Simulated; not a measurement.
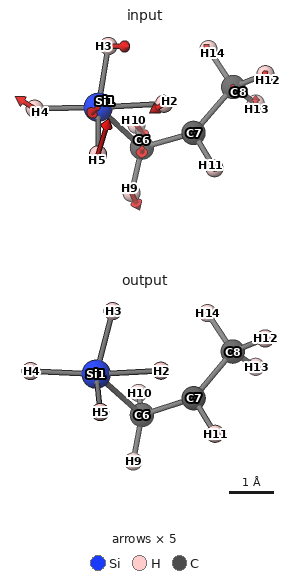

The structure of C3H10Si before (top) and after (bottom) a constrained relaxation, at one scale. The red arrows give the displacements, 5 times their true length.

The picture is a ball-and-stick view, seen at a tilt.

The reaction that was planned forms Si1–C6, H2–C7 and breaks Si1–H2 (atoms numbered from 1 in input order).

Level of theory: RKS PBE0-D4/def2-SVP. Set-up: held fixed: the distance between atoms 1 (Si) and 6 (C), the distance between atoms 2 (H) and 7 (C), the distance between atoms 1 (Si) and 2 (H), counting from 1; force threshold 0.08 eV/Å; at most 120 steps.

> What changed between the two?

The atom that moves furthest after the best rigid fit is H3 (0.21 Å). Largest moves by element: H 0.21 Å, Si 0.12 Å, C 0.08 Å. Near-neighbour distances that change, for instance: C6–C7 1.456 → 1.502 Å, Si1–H3 1.478 → 1.505 Å, Si1–H4 1.502 → 1.528 Å, Si1–H5 1.476 → 1.502 Å. Among the angles between lasting bonds that change: H3–Si1–H5 150.5° → 125.8°, H2–Si1–H4 176.5° → 168.2°, H2–Si1–H3 82.1° → 74.1°. The optimiser took 6 steps.

The PBE0-D4/def2-SVP run behind this (14 atoms in its input) took 11 s on 4 threads (processor not recorded). The program was a development build.
